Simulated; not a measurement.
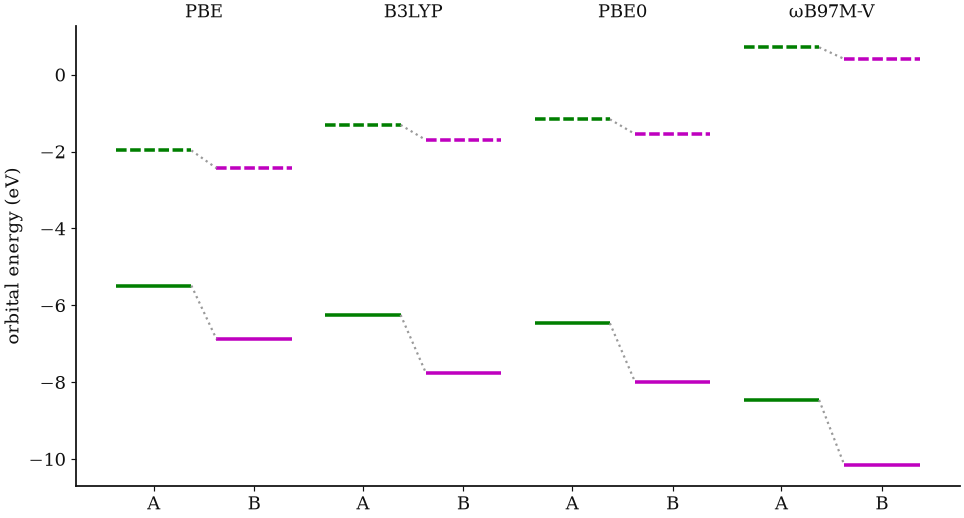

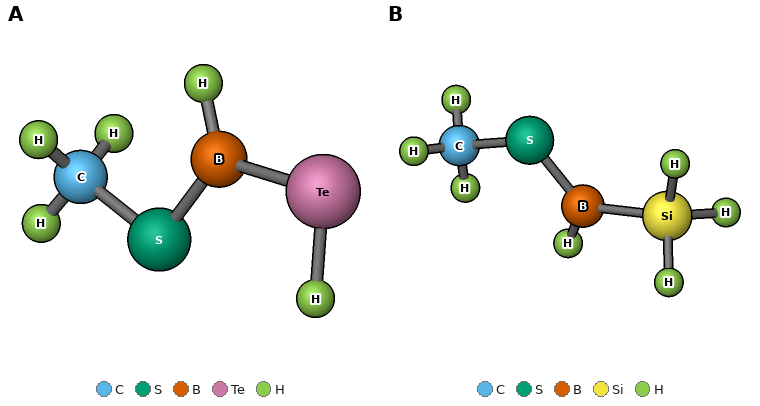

One change: A, CH₅BSTe (SMILES CSB[TeH]), becomes B, CH₇BSSi (SMILES CSB[SiH3]). TeH on B is replaced by SiH₃. HOMO (solid) and LUMO (dashed) computed in def2-TZVPP at PBE0-D4/def2-TZVP geometries, both minima by their frequencies, gas phase. Empty levels above zero depend strongly on the basis.

### What does the change do to HOMO and LUMO?

PBE: the HOMO falls by 1.39 eV, the LUMO falls by 0.46 eV, and the separation goes from 3.52 to 4.45 eV. B3LYP: the HOMO falls by 1.50 eV, the LUMO falls by 0.39 eV, and the separation goes from 4.94 to 6.05 eV. PBE0: the HOMO falls by 1.52 eV, the LUMO falls by 0.38 eV, and the separation goes from 5.31 to 6.45 eV. ωB97M-V: the HOMO falls by 1.68 eV, the LUMO falls by 0.30 eV, and the separation goes from 9.17 to 10.56 eV.

### Do the functionals agree on the effect?

They agree on the direction for both levels; the HOMO shift lies between −1.68 and −1.39 eV and the LUMO shift between −0.46 and −0.30 eV, while the separations themselves differ by up to 6.1 eV between functionals.

Note: core potentials past krypton; spin-orbit coupling is left out, and with Te it can shift these values; one conformer of each flexible molecule.
